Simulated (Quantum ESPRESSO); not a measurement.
# 1T-HfTe2, 1 layer: a series in biaxial strain, part 4 of 7

What law, if any, do the results for 1T-HfTe2, 1 layer follow against biaxial strain?

Quantum ESPRESSO 7.5; plane-wave DFT, PBE, GBRV ultrasoft pseudopotentials.

So far. Step 3 (Relaxation with pw.x, -4 %): The relaxation lowers the energy by 18 meV an atom. Step 4 (Self-consistent run, -4 %): By band count these two levels touch or overlap: there is no gap, and they are no band edges.

## (6) Band structure, -4 %

Bands along a path place the edges.

Input file m0.bands.in:

```
&control
  prefix = 'm0.bands'
  outdir = './out'
  pseudo_dir = './pseudo'
  calculation = 'bands'
/
&system
  ibrav = 0
  nat = 3
  ntyp = 2
  ecutwfc = 40
  ecutrho = 200
  occupations = 'smearing'
  smearing = 'fd'
  degauss = 0.002
  nbnd = 18
/
&electrons
  conv_thr = 1e-07
  mixing_beta = 0.4
  electron_maxstep = 120
  mixing_mode = 'plain'
/
ATOMIC_SPECIES
  Te  127.6000  te_pbe_v1.uspp.F.UPF
  Hf  178.4900  hf_pbe_v1.uspp.F.UPF
CELL_PARAMETERS angstrom
  3.82730872800000 0.00000000000000 0.00000000000000
  -1.91365436352000 3.31454658624000 0.00000000000000
  0.00000000000000 0.00000000000000 18.79314733000000
ATOMIC_POSITIONS crystal
  Te  0.666666666700 0.333333333300 0.402169896800
  Hf  0.000000000000 0.000000000000 0.500000000000
  Te  0.333333333300 0.666666666700 0.597830103200
K_POINTS crystal_b
4
  0.0000000000 0.0000000000 0.0000000000 12
  0.5000000000 0.0000000000 0.0000000000 12
  0.3333333333 0.3333333333 0.0000000000 12
  0.0000000000 0.0000000000 0.0000000000 1
```

Launch:

```sh
$ cp -r out/m0.scf.save out/m0.bands.save
$ cp out/m0.scf.xml out/m0.bands.xml
$ OMP_NUM_THREADS=1 mpirun -n 4 pw.x -nk 4 -in m0.bands.in > m0.bands.out
```

The program printed:

```text
[banner, memory and clock lines left out]
Program PWSCF v.7.5 starts

          URL

     Atomic positions and unit cell read from directory:
     ./out/m0.bands.save/

     Message from routine setup:
     using ibrav=0 with symmetry is DISCOURAGED, use correct ibrav instead

     G-vector sticks info

     bravais-lattice index     =            0
     lattice parameter (alat)  =       7.2326  a.u.
     unit-cell volume          =    1608.8433 (a.u.)^3
     number of atoms/cell      =            3
     number of atomic types    =            2
     number of electrons       =        24.00
     number of Kohn-Sham states=           18
     kinetic-energy cutoff     =      40.0000  Ry
     charge density cutoff     =     200.0000  Ry
     Exchange-correlation= SLA  PW   PBE  PBE
                           (   1   4   3   4   0   0   0)

     celldm(1)=   7.232565  celldm(2)=   0.000000  celldm(3)=   0.000000
     celldm(4)=   0.000000  celldm(5)=   0.000000  celldm(6)=   0.000000

     crystal axes: (cart. coord. in units of alat)
               a(1) = (   1.000000   0.000000   0.000000 )
               a(2) = (  -0.500000   0.866025   0.000000 )
               a(3) = (   0.000000   0.000000   4.910277 )

     reciprocal axes: (cart. coord. in units 2 pi/alat)
               b(1) = (  1.000000  0.577350 -0.000000 )
               b(2) = (  0.000000  1.154701  0.000000 )
               b(3) = (  0.000000 -0.000000  0.203654 )

     PseudoPot. # 1 for Te read from file:
     ./pseudo/te_pbe_v1.uspp.F.UPF
     Pseudo is Ultrasoft + core correction, Zval =  6.0
     Generated by new atomic code, or converted to UPF format
     Using radial grid of  891 points,  5 beta functions with:
                l(1) =   0
                l(2) =   0
                l(3) =   1
                l(4) =   1
                l(5) =   2
     Q(r) pseudized with  6 coefficients,  rinner =    1.800   1.800   1.800
                                                       1.800   1.800

     PseudoPot. # 2 for Hf read from file:
     ./pseudo/hf_pbe_v1.uspp.F.UPF
     Pseudo is Ultrasoft + core correction, Zval = 12.0
     Generated by new atomic code, or converted to UPF format
     Using radial grid of  921 points,  8 beta functions with:
                l(1) =   0
                l(2) =   0
                l(3) =   0
                l(4) =   1
                l(5) =   1
                l(6) =   2
                l(7) =   2
                l(8) =   3
     Q(r) pseudized with  6 coefficients,  rinner =    1.200   1.200   1.200
                                                       1.200   1.200   1.200
                                                       1.200

     atomic species   valence    mass     pseudopotential
     Te                6.00   127.60000     Te( 1.00)
     Hf               12.00   178.49000     Hf( 1.00)

     12 Sym. Ops., with inversion, found

   Cartesian axes

     site n.     atom                  positions (alat units)
         1        Te     tau(   1) = (   0.5000000   0.2886751   1.9747657  )
         2        Hf     tau(   2) = (   0.0000000   0.0000000   2.4551387  )
         3        Te     tau(   3) = (   0.0000000   0.5773503   2.9355116  )

     number of k points=    37  Fermi-Dirac smearing, width (Ry)=  0.0020
                       cart. coord. in units 2pi/alat
        k(    1) = (   0.0000000   0.0000000   0.0000000), wk =   0.0540541
        k(    2) = (   0.0416667   0.0240563   0.0000000), wk =   0.0540541
        k(    3) = (   0.0833333   0.0481125   0.0000000), wk =   0.0540541
        k(    4) = (   0.1250000   0.0721688   0.0000000), wk =   0.0540541
        k(    5) = (   0.1666667   0.0962250   0.0000000), wk =   0.0540541
        k(    6) = (   0.2083333   0.1202813   0.0000000), wk =   0.0540541
        k(    7) = (   0.2500000   0.1443376   0.0000000), wk =   0.0540541
        k(    8) = (   0.2916667   0.1683938   0.0000000), wk =   0.0540541
        k(    9) = (   0.3333333   0.1924501   0.0000000), wk =   0.0540541
        k(   10) = (   0.3750000   0.2165064   0.0000000), wk =   0.0540541
        k(   11) = (   0.4166667   0.2405626   0.0000000), wk =   0.0540541
        k(   12) = (   0.4583333   0.2646189   0.0000000), wk =   0.0540541
        k(   13) = (   0.5000000   0.2886751   0.0000000), wk =   0.0540541
        k(   14) = (   0.4861111   0.3127314   0.0000000), wk =   0.0540541
        k(   15) = (   0.4722222   0.3367877   0.0000000), wk =   0.0540541
        k(   16) = (   0.4583333   0.3608439   0.0000000), wk =   0.0540541
        k(   17) = (   0.4444444   0.3849002   0.0000000), wk =   0.0540541
        k(   18) = (   0.4305556   0.4089564   0.0000000), wk =   0.0540541
        k(   19) = (   0.4166667   0.4330127   0.0000000), wk =   0.0540541
        k(   20) = (   0.4027778   0.4570690   0.0000000), wk =   0.0540541
        k(   21) = (   0.3888889   0.4811252   0.0000000), wk =   0.0540541
        k(   22) = (   0.3750000   0.5051815   0.0000000), wk =   0.0540541
        k(   23) = (   0.3611111   0.5292377   0.0000000), wk =   0.0540541
        k(   24) = (   0.3472222   0.5532940   0.0000000), wk =   0.0540541
        k(   25) = (   0.3333333   0.5773503   0.0000000), wk =   0.0540541
        k(   26) = (   0.3055556   0.5292377   0.0000000), wk =   0.0540541
        k(   27) = (   0.2777778   0.4811252   0.0000000), wk =   0.0540541
        k(   28) = (   0.2500000   0.4330127   0.0000000), wk =   0.0540541
        k(   29) = (   0.2222222   0.3849002   0.0000000), wk =   0.0540541
        k(   30) = (   0.1944444   0.3367877   0.0000000), wk =   0.0540541
        k(   31) = (   0.1666667   0.2886751   0.0000000), wk =   0.0540541
        k(   32) = (   0.1388889   0.2405626   0.0000000), wk =   0.0540541
        k(   33) = (   0.1111111   0.1924501   0.0000000), wk =   0.0540541
        k(   34) = (   0.0833333   0.1443376   0.0000000), wk =   0.0540541
        k(   35) = (   0.0555556   0.0962250   0.0000000), wk =   0.0540541
        k(   36) = (   0.0277778   0.0481125   0.0000000), wk =   0.0540541
        k(   37) = (   0.0000000   0.0000000   0.0000000), wk =   0.0540541

     Dense  grid:    76815 G-vectors     FFT dimensions: (  36,  36, 160)

     Smooth grid:    55133 G-vectors     FFT dimensions: (  30,  30, 144)

     Check: negative core charge=   -0.000010

     The potential is recalculated from file :
     ./out/m0.bands.save/charge-density

     negative rho (up, down):  1.131E-01 0.000E+00
     Starting wfcs are   21 randomized atomic wfcs

     Band Structure Calculation
     Davidson diagonalization with overlap

     ethr =  4.17E-10,  avg # of iterations = 45.6

     End of band structure calculation

[...]
-1.5356  -1.2030  -0.0594   0.4045   1.0292   1.6200   1.7282   3.6994
     3.8619   4.2602

          k = 0.1250 0.0722 0.0000 (  6909 PWs)   bands (ev):

   -62.5678 -31.1879 -31.1767 -31.1718 -11.8241 -10.9851  -4.4133  -2.3787
    -1.5183  -1.1113  -0.6739   0.1322   0.9694   1.7632   1.9830   3.5860
     3.8570   4.2836

          k = 0.1667 0.0962 0.0000 (  6893 PWs)   bands (ev):

   -62.5675 -31.1981 -31.1792 -31.1696 -11.6920 -10.9259  -4.2562  -2.6515
    -1.5076  -1.3730  -1.0221  -0.1090   0.8567   1.8908   2.1986   3.4194
     4.0359   4.2608

          k = 0.2083 0.1203 0.0000 (  6877 PWs)   bands (ev):

   -62.5671 -31.2101 -31.1819 -31.1671 -11.5302 -10.8541  -4.0728  -2.9105
    -1.9812  -1.5149  -1.0753  -0.3045   0.6942   2.0253   2.3703   3.3927
     4.2537   4.2782

          k = 0.2500 0.1443 0.0000 (  6835 PWs)   bands (ev):

   -62.5668 -31.2227 -31.1848 -31.1643 -11.3457 -10.7726  -3.8984  -3.1441
    -2.5388  -1.5496  -1.1812  -0.4462   0.5108   2.1814   2.5091   3.5016
     4.3293   4.5108

          k = 0.2917 0.1684 0.0000 (  6847 PWs)   bands (ev):

   -62.5664 -31.2356 -31.1879 -31.1616 -11.1490 -10.6843  -3.8570  -3.3160
    -2.9333  -1.6110  -1.3373  -0.5365   0.3428   2.3660   2.6325   3.7122
     4.3968   4.8035

          k = 0.3333 0.1925 0.0000 (  6852 PWs)   bands (ev):

   -62.5661 -31.2475 -31.1907 -31.1591 -10.9552 -10.5914  -4.0999  -3.4466
    -2.9889  -1.6875  -1.5147  -0.5883   0.2107   2.5797   2.7536   3.9762
     4.4639   4.5311

          k = 0.3750 0.2165 0.0000 (  6864 PWs)   bands (ev):

   -62.5658 -31.2577 -31.1931 -31.1569 -10.7862 -10.4939  -4.4512  -3.5811
    -2.8435  -1.7633  -1.6717  -0.6165   0.1157   2.8173   2.8736   3.9823
     4.4201   4.5200

          k = 0.4167 0.2406 0.0000 (  6864 PWs)   bands (ev):

   -62.5656 -31.2655 -31.1949 -31.1552 -10.6643 -10.3954  -4.7585  -3.6780
    -2.7061  -1.8254  -1.7679  -0.6318   0.0518   2.9815   3.0644   3.6563
     4.5607   4.6471

          k = 0.4583 0.2646 0.0000 (  6874 PWs)   bands (ev):

   -62.5654 -31.2703 -31.1962 -31.1542 -10.5959 -10.3165  -4.9626  -3.7345
    -2.6358  -1.8656  -1.7948  -0.6396   0.0140   3.0585   3.2643   3.4473
     4.4675   4.5849

          k = 0.5000 0.2887 0.0000 (  6908 PWs)   bands (ev):

   -62.5654 -31.2721 -31.1966 -31.1539 -10.5744 -10.2860  -5.0339  -3.7530
    -2.6187  -1.8794  -1.7937  -0.6421   0.0011   3.0867   3.2768   3.4602
     4.3442   4.5930

          k = 0.4861 0.3127 0.0000 (  6888 PWs)   bands (ev):

   -62.5654 -31.2718 -31.1970 -31.1538 -10.5706 -10.2853  -5.0254  -3.7503
    -2.6141  -1.9126  -1.7762  -0.7589   0.0967   3.0757   3.2821   3.4668
     4.3574   4.5422

          k = 0.4722 0.3368 0.0000 (  6868 PWs)   bands (ev):

   -62.5653 -31.2711 -31.1984 -31.1537 -10.5592 -10.2831  -5.0002  -3.7422
    -2.6010  -1.9793  -1.7562  -1.0078   0.2846   3.0471   3.2793   3.5020
     4.2855   4.5486

          k = 0.4583 0.3608 0.0000 (  6870 PWs)   bands (ev):

   -62.5653 -31.2699 -31.2007 -31.1535 -10.5406 -10.2796  -4.9584  -3.7293
    -2.5807  -2.0584  -1.7519  -1.3003   0.4843   3.0102   3.2426   3.5828
     4.1117   4.6853

          k = 0.4444 0.3849 0.0000 (  6882 PWs)   bands (ev):

   -62.5653 -31.2682 -31.2038 -31.1533 -10.5156 -10.2751  -4.9004  -3.7122
    -2.5568  -2.1431  -1.7664  -1.6047   0.6771   2.9702   3.1732   3.6964
     3.9370   4.8735

          k = 0.4306 0.4090 0.0000 (  6890 PWs)   bands (ev):

   -62.5653 -31.2661 -31.2077 -31.1530 -10.4852 -10.2700  -4.8269  -3.6919
    -2.5391  -2.2284  -1.8994  -1.7987   0.8618   2.9247   3.0787   3.7939
     3.8237   5.0917

          k = 0.4167 0.4330 0.0000 (  6886 PWs)   bands (ev):

   -62.5652 -31.2636 -31.2121 -31.1527 -10.4505 -10.2649  -4.7389  -3.6701
    -2.5624  -2.3101  -2.1428  -1.8459   1.0416   2.8644   2.9649   3.7018
     3.9510   5.3299

          k = 0.4028 0.4571 0.0000 (  6874 PWs)   bands (ev):

   -62.5652 -31.2608 -31.2169 -31.1523 -10.4133 -10.2602  -4.6376  -3.6484
    -2.7054  -2.3839  -2.2512  -1.9035   1.2206   2.7816   2.8367   3.6715
     4.0701   5.5817

          k = 0.3889 0.4811 0.0000 (  6870 PWs)   bands (ev):

   -62.5651 -31.2575 -31.2221 -31.1520 -10.3754 -10.2565  -4.5250  -3.6291
    -2.9378  -2.4465  -2.2509  -1.9663   1.4022   2.6789   2.6990   3.7002
     4.1756   5.3931

          k = 0.3750 0.5052 0.0000 (  6880 PWs)   bands (ev):

   -62.5651 -31.2540 -31.2274 -31.1517 -10.3391 -10.2547  -4.4046  -3.6143
    -3.1776  -2.4947  -2.2199  -2.0281   1.5889   2.5578   2.5657   3.7764
     4.2619   5.1688

          k = 0.3611 0.5292 0.0000 (  6862 PWs)   bands (ev):

   -62.5650 -31.2502 -31.2324 -31.1515 -10.3071 -10.2553  -4.2841  -3.6056
    -3.3908  -2.5274  -2.1850  -2.0824   1.7820   2.4193   2.4508   3.8879
     4.3158   4.9576

          k = 0.3472 0.5533 0.0000 (  6859 PWs)   bands (ev):

   -62.5650 -31.2462 -31.2374 -31.1513 -10.2819 -10.2590  -4.1819  -3.6037
    -3.5493  -2.5449  -2.1567  -2.1225   1.9791   2.2918   2.3401   4.0252
     4.3008   4.8076

          k = 0.3333 0.5774 0.0000 (  6855 PWs)   bands (ev):

   -62.5650 -31.2419 -31.2419 -31.1512 -10.2665 -10.2665  -4.1388  -3.6077
    -3.6077  -2.5500  -2.1416  -2.1416   2.1237   2.2364   2.2364   4.1811
     4.1811   4.7624

          k = 0.3056 0.5292 0.0000 (  6847 PWs)   bands (ev):

   -62.5651 -31.2491 -31.2332 -31.1515 -10.2949 -10.2754  -4.2345  -3.6245
    -3.4082  -2.5339  -2.1697  -2.0998   1.9702   2.0547   2.6270   3.8013
     4.5213   4.8373

          k = 0.2778 0.4811 0.0000 (  6853 PWs)   bands (ev):

   -62.5652 -31.2531 -31.2242 -31.1524 -10.3491 -10.3430  -4.2950  -3.6331
    -3.0594  -2.4800  -2.2903  -1.9573   1.8466   1.9075   3.0072   3.4618
     4.8337   4.9629

          k = 0.2500 0.4330 0.0000 (  6855 PWs)   bands (ev):

   -62.5654 -31.2532 -31.2155 -31.1538 -10.4897 -10.4108  -4.2154  -3.6129
    -2.6812  -2.4933  -2.3682  -1.7472   1.7351   1.7923   3.1458   3.3594
     4.9493   5.1306

          k = 0.2222 0.3849 0.0000 (  6875 PWs)   bands (ev):

   -62.5657 -31.2492 -31.2071 -31.1560 -10.6850 -10.4954  -4.0047  -3.5497
    -2.7398  -2.3094  -2.1883  -1.5004   1.5835   1.7086   3.1194   3.3529
     4.7729   5.3546

          k = 0.1944 0.3368 0.0000 (  6871 PWs)   bands (ev):

   -62.5660 -31.2413 -31.1995 -31.1586 -10.9142 -10.5916  -3.7475  -3.4362
    -2.9272  -1.9772  -1.9439  -1.2426   1.4032   1.6630   3.1002   3.2689
     4.4786   5.1532

          k = 0.1667 0.2887 0.0000 (  6875 PWs)   bands (ev):

   -62.5664 -31.2304 -31.1927 -31.1617 -11.1546 -10.6928  -3.7084  -3.2699
    -2.7885  -1.7122  -1.6522  -0.9961   1.2448   1.6680   2.8379   3.4126
     4.1652   4.7788

          k = 0.1389 0.2406 0.0000 (  6879 PWs)   bands (ev):

   -62.5669 -31.2176 -31.1868 -31.1649 -11.3865 -10.7921  -3.9068  -3.0533
    -2.3128  -1.5279  -1.3542  -0.7648   1.1412   1.7293   2.5373   3.6220
     3.8736   4.4456

          k = 0.1111 0.1925 0.0000 (  6869 PWs)   bands (ev):

   -62.5673 -31.2043 -31.1819 -31.1680 -11.5944 -10.8828  -4.1397  -2.7927
    -1.7695  -1.3638  -1.1395  -0.4990   1.0918   1.8141   2.2556   3.6611
     3.8520   4.1652

          k = 0.0833 0.1443 0.0000 (  6891 PWs)   bands (ev):

   -62.5676 -31.1921 -31.1781 -31.1708 -11.7668 -10.9594  -4.3441  -2.4985
    -1.5488  -1.0840  -0.8819  -0.1475   1.0744   1.8287   2.0022   3.6221
     3.9212   4.0896

          k = 0.0556 0.0962 0.0000 (  6903 PWs)   bands (ev):

   -62.5679 -31.1821 -31.1755 -31.1730 -11.8953 -11.0172  -4.4993  -2.1855
    -1.5353  -1.1634  -0.2135   0.2495   1.0664   1.6990   1.7609   3.7435
     3.8028   4.2646

          k = 0.0278 0.0481 0.0000 (  6913 PWs)   bands (ev):

   -62.5681 -31.1756 -31.1743 -31.1738 -11.9745 -11.0532  -4.5957  -1.8733
    -1.5483  -1.3372   0.4244   0.6287   1.0513   1.4672   1.4965   3.6123
     4.0428   4.2610

          k = 0.0000 0.0000 0.0000 (  6893 PWs)   bands (ev):

   -62.5682 -31.1748 -31.1733 -31.1733 -12.0013 -11.0654  -4.6284  -1.6090
    -1.5551  -1.5551   0.8489   0.8489   0.9728   1.2944   1.2944   3.5596
     4.0649   4.4074

     XML data file, pseudopotentials, collected wavefunctions

                                        0.00s GPU  (     531 calls)
```

Run time: 18 s. Hardware: 4 MPI ranks of Arm Neoverse V1, shared host; peak memory 0.36 GiB.

Read from the output:

| Property | Result |
| --- | --- |
| valence top, on the run's zero | 0.8489 eV |
| conduction bottom, on the run's zero | 0.001146 eV |

Band numbers count within the set of bands kept for display. Electronic bands along the path, in eV, zero at the Fermi level; # counts the bands kept:

| point | #3 | #4 | #5 | #6 | #7 | #8 | #9 | #10 |
| --- | --- | --- | --- | --- | --- | --- | --- | --- |
| Γ | -1.65 | -1.65 | 0.75 | 0.75 | 0.88 | 1.20 | 1.20 | 3.46 |
| M | -2.71 | -1.98 | -1.89 | -0.74 | -0.10 | 2.99 | 3.18 | 3.36 |
| K | -3.70 | -2.65 | -2.24 | -2.24 | 2.03 | 2.14 | 2.14 | 4.08 |
| Γ | -1.65 | -1.65 | 0.75 | 0.75 | 0.88 | 1.20 | 1.20 | 3.46 |

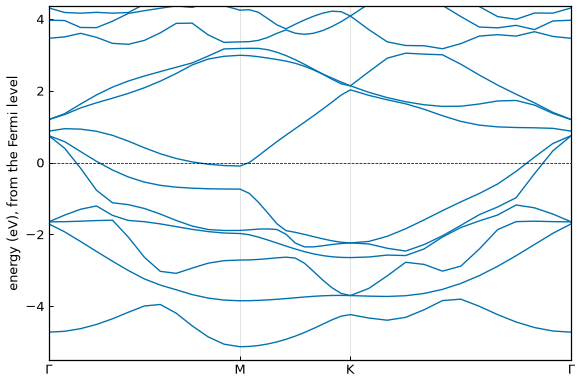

Electronic bands along the path.

By band count these two levels touch or overlap: there is no gap, and they are no band edges.

(Part 4 of 7 ends here.)

[Logs are printed without paths, hosts, clocks, repeated set-up lines and the standing remarks that a program may print on its own settings, such as how far it seeks lower states.]

[Hosts, paths, dates, database ids (printed as entryN), source tags and the programs' standing remarks are cut or masked in the printed files.]

[Maps of the electrostatic potential energy from the unnamed code leave out the sawtooth potential of an applied field or a dipole correction, so their vacuum need not be flat; planar profiles and work functions include it.]
